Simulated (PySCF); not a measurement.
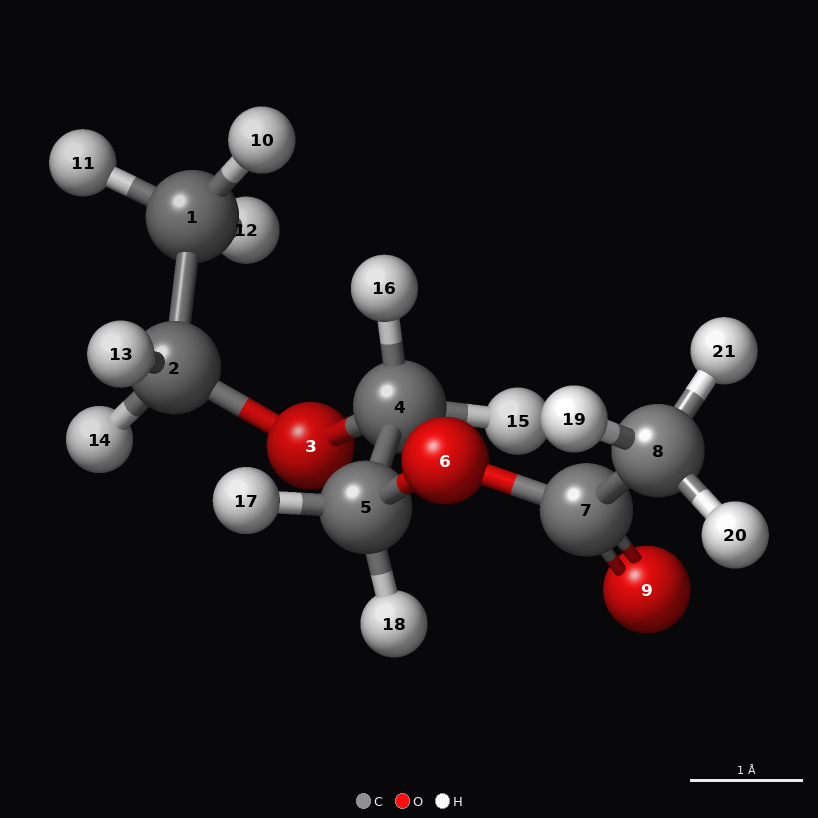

The atoms are numbered. The computed structure is the end point of a PBE0-D3(BJ)/def2-SVP optimisation. No frequency run is at hand to confirm it as a minimum.

**What is the geometry at C8?**

C8 has 4 neighbours (C7 at 1.50, H19 at 1.10, H20 at 1.10, H21 at 1.10 Å); the arrangement is tetrahedral.

**What is the geometry at C4?**

C4 has 4 neighbours (O3 at 1.40, C5 at 1.52, H15 at 1.10, H16 at 1.11 Å); the arrangement is tetrahedral.

**How are the neighbours of atom 6 arranged?**

O6 has 2 neighbours (C5 at 1.42, C7 at 1.34 Å); the arrangement is bent.

**How are the neighbours of atom 3 arranged?**

O3 has 2 neighbours (C2 at 1.41, C4 at 1.40 Å); the arrangement is bent.

**What is the dihedral angle C5–O6–C7–C8?**

179° in size, that is anti.

Time and hardware: the PBE0-D3(BJ)/def2-SVP geometry optimisation behind this (21 atoms in its input) took 9.1 min on one thread (processor not recorded).
